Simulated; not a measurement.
# Amorphous 37SnO₂–33ZnO–30In₂O₃ (mol %): distribution of bond angles

Amorphous 37SnO₂–33ZnO–30In₂O₃ (mol %) at 6.30 g/cm³. The cell comes from a melt at 5000 K, run with the pair potential of Pedone and co-workers (2006) and cooled to 300 K at 100 K/ps; then In took the place of Sc. After that the atoms were relaxed with PBE in the fixed cell.

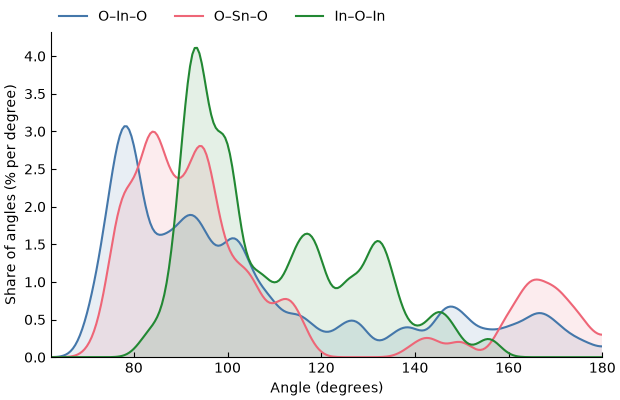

The O–In–O angles average 104.3° with a standard deviation of 29.1°; 12 of the 18 In atoms have six neighbours and 6 five, counted to 2.7 Å. The O–Sn–O angles average 105.5° with a standard deviation of 31.0°; 9 of the 11 Sn atoms have six neighbours and 2 five, counted to 2.8 Å. The In–O–In angles average 109.4° with a standard deviation of 17.8°. The curves are smoothed by 2.5°.

Unless a measurement is named, the values are calculated.

Cost of the run (relaxation of atoms, PBE, Zn10In18Sn11O59, 98 atoms, k-mesh 1×1×1, cutoff 420 eV): 1.8 min of wall time on 4 threads of Arm Neoverse V2, shared host.
